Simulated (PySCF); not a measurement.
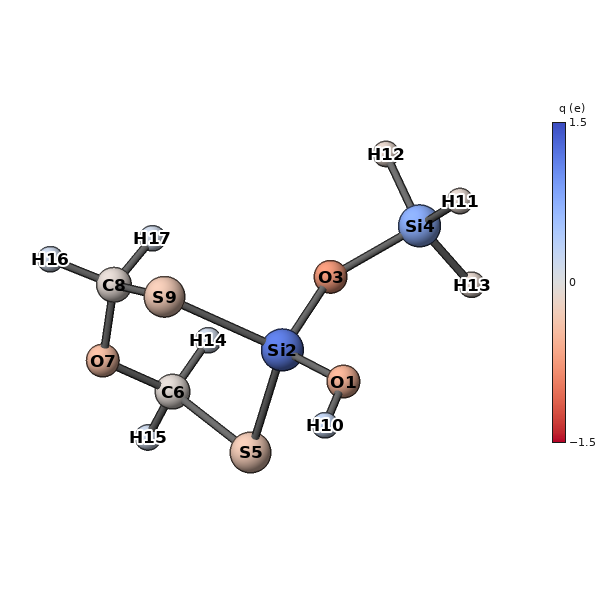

Atoms are coloured by their Mulliken charges. The geometry was computed by an optimisation with GFN2-xTB. No frequency run is at hand to confirm it as a minimum. Level of theory: PBE0/pcSseg-1, gas phase (PySCF 2.14.0).

List the Mulliken charges.

```csv
atom,value (e)
O1,−0.52
Si2,1.13
O3,−0.74
Si4,0.74
S5,−0.30
C6,−0.07
O7,−0.44
C8,−0.07
S9,−0.29
H10,0.26
H11,−0.10
H12,−0.12
H13,−0.11
H14,0.15
H15,0.17
H16,0.17
H17,0.15
```

Mulliken values depend strongly on the basis set and can even reverse the polarity of a bond. The geometry is semi-empirical. Around Si such bond lengths and angles can be off by a tenth of an ångström or more and by several degrees, and values that hang on the shape move with them.

Time and hardware: the PBE0/pcSseg-1 NMR shielding run behind this (17 atoms in its input) needed 38 s on one thread of AMD EPYC 9R45, with a peak memory of 1 GiB. The host was shared with other jobs, which can slow a run.
